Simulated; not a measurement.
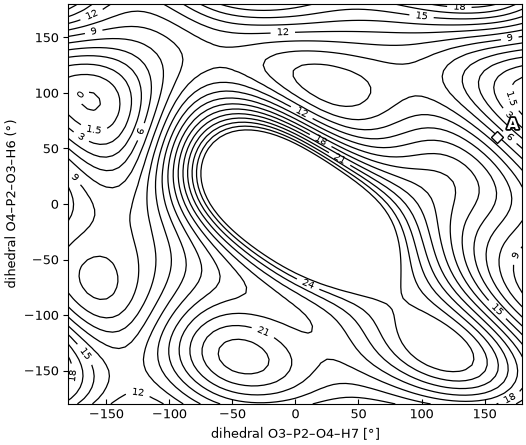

H3O4P, SMILES O=P(O)(O)O. First axis: dihedral O3–P2–O4–H7. Second axis: dihedral O4–P2–O3–H6. Nothing is relaxed (all other coordinates rigid). Grid: 18 × 18 points. All energies are given in kJ/mol relative to the lowest grid point. The calculation used RKS PBE-D4/def2-SVP.

The picture shows contour lines labelled in kJ/mol (none above 25.5), the point A. Between grid points the surface is interpolated.

### Which way does the force act at A, and how strong is it?

A, at dihedral O3–P2–O4–H7 = 160°, dihedral O4–P2–O3–H6 = 60°, is not a stationary point. The computed force is 0.18 kJ/mol for each degree towards larger values of dihedral O3–P2–O4–H7 and 0.18 kJ/mol for each degree towards larger values of dihedral O4–P2–O3–H6.

Timing: the run behind this (8 atoms in its input) took 13 min of wall time on one thread of Arm Neoverse V1. The host was shared with other jobs. The program was a development build.
